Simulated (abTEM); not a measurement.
# Simulated microscope pictures of HfRu along [110]

HfRu in the cubic space group Pm3̄m, with a = 3.250 Å. Multislice simulation (abTEM) with 300 keV electrons focused to a probe of 18 mrad half-angle, through 37 Å of crystal along [110], with the atoms at rest. The potential is that of free atoms plus the change by bonding from a density by PBE in GPAW (a 450 eV cutoff and 7 × 7 × 7 k-points). The annular bright-field detector collects from 9 to 18 mrad. Columns that are equal by symmetry are averaged. Symbols in the lower left quarter mark the atom columns.

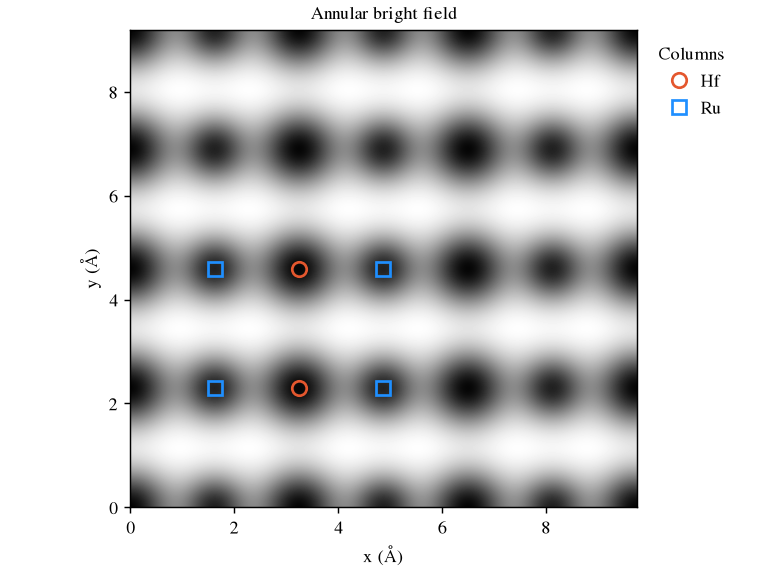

In the annular bright field atoms are dark: the Hf column lies about 29 % under the open gap and Ru about 26 %.

Whether HfRu takes this structure at room conditions isn't tested here.

Run time: 8.6 s on 1 thread of Arm Neoverse V2, shared host (abTEM, STEM image, HfRu).
